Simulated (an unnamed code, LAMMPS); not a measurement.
Below: the Lowdin charge (valence less population) of amorphous SiO2.

Method: Kohn-Sham DFT, PBE, PAW (set soft_2), plane waves (unnamed code). Settings: cutoff 420 eV, 1×1×1 k-mesh, Fermi-Dirac occupations, smearing width 0.025 eV, threads 4, repeats 1×1×1, PAW set soft 2. One k-point samples the zone, so gaps and level spacings can miss the band edges. The program's warnings: xc potential rough in thin density. Only the Γ point is sampled in the main run, in a cell whose shortest periodic width is 11 Å.

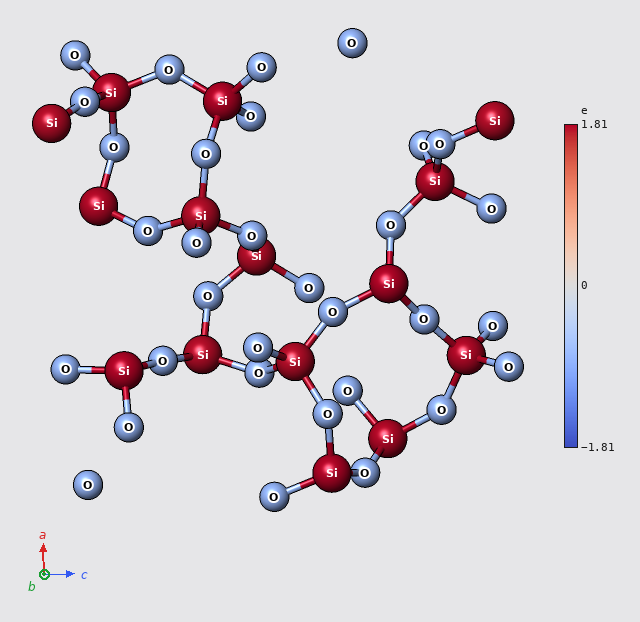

Atoms coloured by Lowdin charge (valence less population). Drawn is a slice 4 Å thick, seen along the normal of the ac plane. Bonds to atoms that aren't drawn are left out.

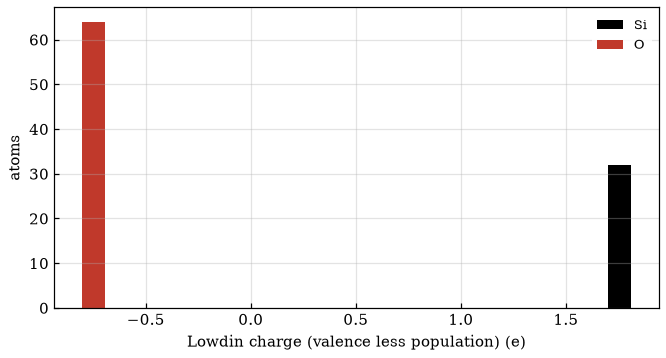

Lowdin charge (valence less population) as a stacked histogram.

What does this show?

Of the Lowdin charge (valence less population) by atom, the largest in size is 1.81 e, on Si31; means by element: Si 1.79, O -0.79. Electrons move towards the most electronegative element, O, which turns negative.

These charges lack the spilled electrons, 0.073 e an atom on average. Lowdin charge (valence less population) by element, in e:

```tsv
element	atoms	mean	spread (r.m.s.)	least	largest
Si	32	1.79	0.01	1.77	1.81
O	64	-0.79	0.01	-0.80	-0.77
```

The atoms farthest from the mean of their element:

```tsv
atom	x, y, z (Å)	Lowdin charge (valence less population) (e)
Si31	3.08, 6.67, 1.32	1.81
O38	11.09, 9.33, 1.31	-0.80
O46	9.37, 3.84, 4.88	-0.80
Si23	5.72, 3.70, 4.98	1.77
Si20	3.24, 4.32, 3.51	1.77
O75	3.76, 3.43, 11.11	-0.80
Si26	0.28, 6.39, 6.69	1.81
Si29	3.20, 6.33, 5.78	1.78
```

Wall times in the study that this comes from, which may hold more runs than are used here (SiO2, 96 atoms), on shared hosts:

| program | run | level | k-mesh | cutoff | hardware | wall time |
| --- | --- | --- | --- | --- | --- | --- |
| unnamed code | SCF | PBE | 1×1×1 | 420 eV | 4 threads of Arm Neoverse V2 | 13 s |
| unnamed code | cell relaxation | PBE | 1×1×1 | 420 eV | 4 threads of Arm Neoverse V2 | 2 min |
| unnamed code | SCF and DOS | PBE | 1×1×1 | 420 eV | 4 threads of Arm Neoverse V2 | 24 s |
| unnamed code | SCF and DOS | PBE | 2×2×2 | 420 eV | 4 threads of Arm Neoverse V2 | 3.5 min |
| unnamed code | SCF and DOS | HSE06 | 1×1×1 | 420 eV | 4 threads of Arm Neoverse V2 | 5.3 min |
| unnamed code | SCF and DOS | r2SCAN | 1×1×1 | 500 eV | 4 threads of Arm Neoverse V2 | 52 s |
| unnamed code | SCF and DOS | PBEsol | 1×1×1 | 420 eV | 4 threads of Arm Neoverse V2 | 20 s |

[Logs are printed without paths, hosts, clocks, repeated set-up lines and the standing remarks that a program may print on its own settings, such as how far it seeks lower states.]

[Hosts, paths, dates, database ids (printed as entryN), source tags and the programs' standing remarks are cut or masked in the printed files.]
